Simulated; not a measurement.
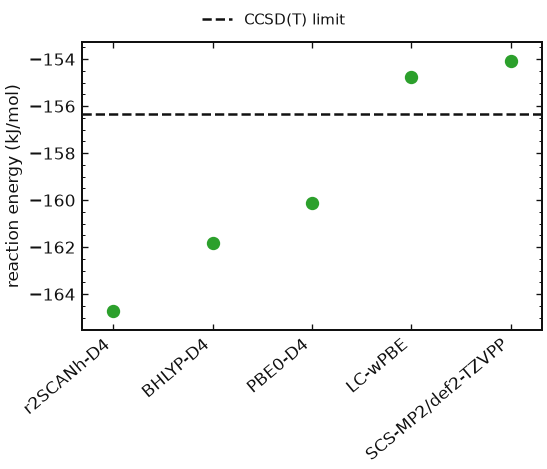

Electronic reaction energy of C₂H₅FSn (C[CH2][Sn][F]) [singlet] + C₂H₇NS (CC(N)S) → SnHSF ([F][Sn][SH]) [singlet] + C₄H₁₁N (CCC(C)N) (SMILES in brackets) at several levels (functionals in def2-TZVPP unless a basis is named), isolated molecules at PBE0-D4 triple-zeta geometries, minima by their frequencies, no zero-point or thermal terms. The line is frozen-core CCSD(T) at the basis limit (MP2 extrapolated from triple and quadruple zeta, plus CCSD(T) less MP2 in a smaller set). No dispersion term is added to LC-wPBE. The distance of SCS-MP2/def2-TZVPP to the limit includes basis error. Core potentials past Kr.

Q: What range do the values span, the line included?

A: From −164.7 kJ/mol (r2SCANh-D4) to −154.1 kJ/mol (SCS-MP2/def2-TZVPP).

Q: What do zero-point energy and temperature add?

A: Zero-point change 6.2 kJ/mol; at 298.15 K and 1 bar the CCSD(T) limit plus thermal terms gives an enthalpy of reaction of −151.6 and a free energy of −146.3 kJ/mol (harmonic PBE0-D4 modes, ideal gas).

Caveats: outer-core shells are correlated without core-valence functions, which makes the correlated values less sure; spin-orbit coupling is left out, and with Sn it can shift these values; one conformer of each flexible molecule.
